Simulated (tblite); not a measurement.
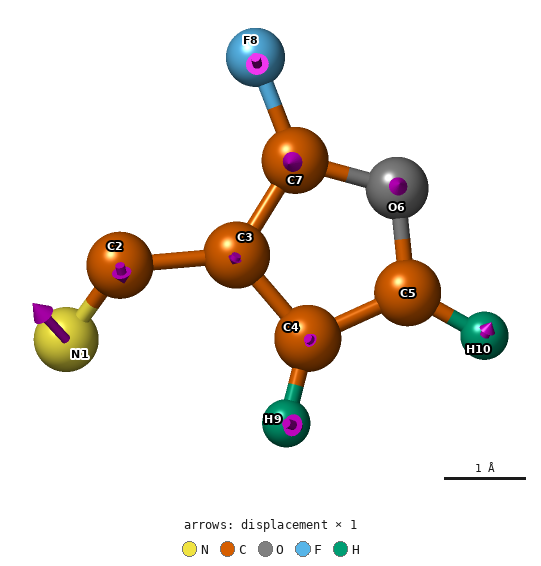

This is a relaxation of C₅H₂FNO (charge −1, multiplicity 2). The starting structure is drawn; purple arrows show the displacements, at their true length. The two geometries are superimposed by the best rigid fit.

The picture is a ball-and-stick view, seen face on.

Computed with tblite 0.8.0, GFN2-xTB geometry optimisation, gas phase. 

**Atoms of which element are displaced furthest, and by how much?**

Nitrogen: up to 0.75 Å, against 0.48 Å for fluorine.

**What happened in the run?**

The energy falls by 194.9 kJ/mol in 54 geometry steps. The atom that moves furthest after the best rigid fit is N1 (0.75 Å). Largest moves by element: N 0.75 Å, F 0.48 Å, H 0.39 Å, C 0.32 Å, O 0.27 Å. Near-neighbour distances that change, for instance: N1–C2 1.287 → 1.168 Å, C2–C3 1.466 → 1.368 Å, O6–C7 1.322 → 1.415 Å, C3–C7 1.392 → 1.452 Å. Among the angles between lasting bonds that change: N1–C2–C3 121.9° → 177.9°, O6–C7–F8 126.3° → 109.2°, O6–C5–H10 124.7° → 116.2°.

The GFN2-xTB geometry optimisation behind this (10 atoms in its input) took 0.22 s (wall time) on one thread of Arm Neoverse V2, with a peak memory of 0.18 GiB. The host was shared with other jobs, which can slow a run.
